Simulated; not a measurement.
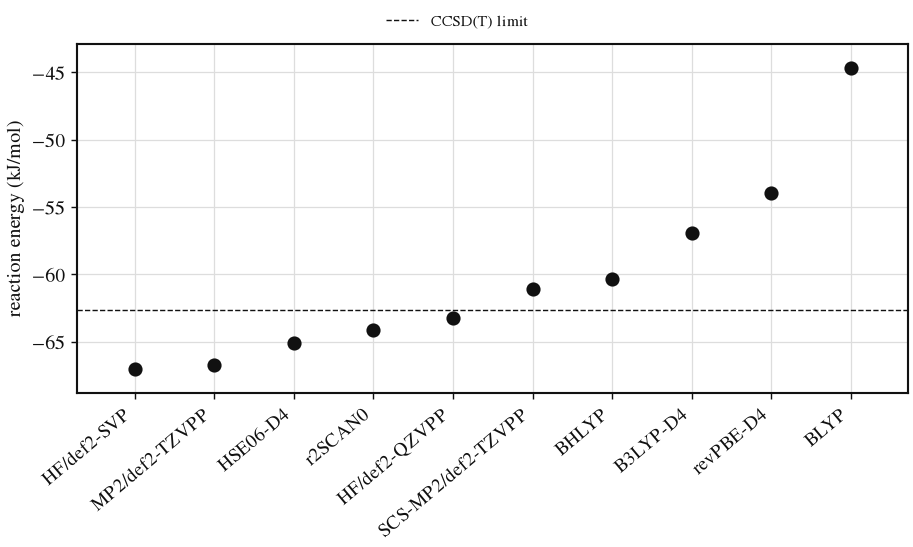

Electronic reaction energy of InHSeF₂ ([F][In]([F])[SeH]) + HCl (Cl) → InHSeClF ([F][In]([Cl])[SeH]) + HF (F) (SMILES in brackets) at several levels (functionals in def2-TZVPP unless a basis is named), isolated molecules at PBE0-D4 triple-zeta geometries, minima by their frequencies, no zero-point or thermal terms. The line is frozen-core CCSD(T) at the basis limit (MP2 extrapolated from triple and quadruple zeta, plus CCSD(T) less MP2 in a smaller set). No dispersion term is added to r2SCAN0, BHLYP and BLYP. The distance of HF/def2-SVP, MP2/def2-TZVPP and SCS-MP2/def2-TZVPP to the limit includes basis error. Core potentials past Kr.

Question: Which level comes closest to the line (CCSD(T) limit), and which misses most?

Answer: Closest HF/def2-QZVPP (−63.2 kJ/mol), against −62.7 kJ/mol; farthest BLYP (−44.7 kJ/mol).

Question: What do zero-point energy and temperature add?

Answer: Zero-point change 5.2 kJ/mol; at 298.15 K and 1 bar the CCSD(T) limit plus thermal terms gives an enthalpy of reaction of −56.8 and a free energy of −56.0 kJ/mol (harmonic PBE0-D4 modes, ideal gas).

Known limits of this run: no scalar relativity up to krypton; outer-core shells are correlated without core-valence functions, which makes the correlated values less sure; spin-orbit coupling is left out, and with In it can shift these values.
